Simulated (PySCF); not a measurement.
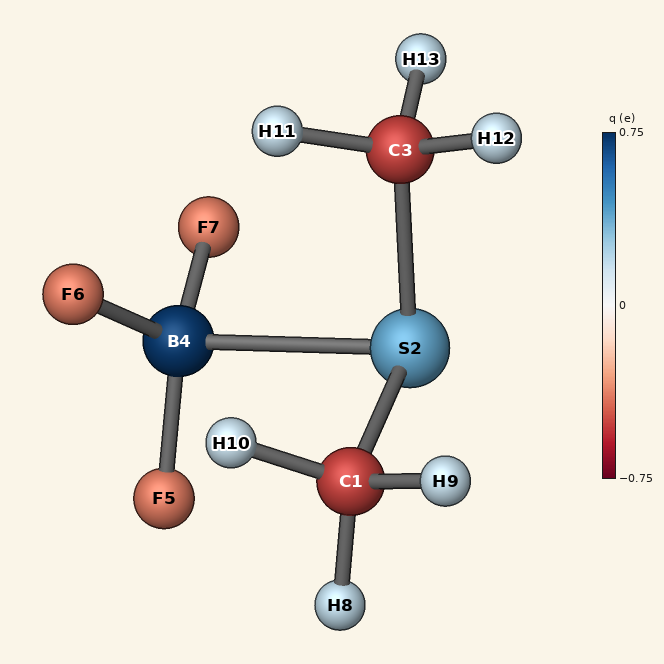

Atoms are coloured by their IAO charges. The geometry was computed by an optimisation with PBE0-D3(BJ)/def2-SVP. No frequency run is at hand to confirm it as a minimum. Properties computed with PBE0/pcSseg-1 in chloroform (IEF-PCM) (PySCF 2.14.0).

List the IAO charges.

```
atom  value (e)
  C1      −0.51
  S2       0.39
  C3      −0.51
  B4       0.72
  F5      −0.38
  F6      −0.38
  F7      −0.38
  H8       0.18
  H9       0.17
 H10       0.17
 H11       0.17
 H12       0.17
 H13       0.18
```

Run time: the PBE0/pcSseg-1 NMR shielding run behind this (13 atoms in its input) needed 26 s on one thread (processor not recorded).
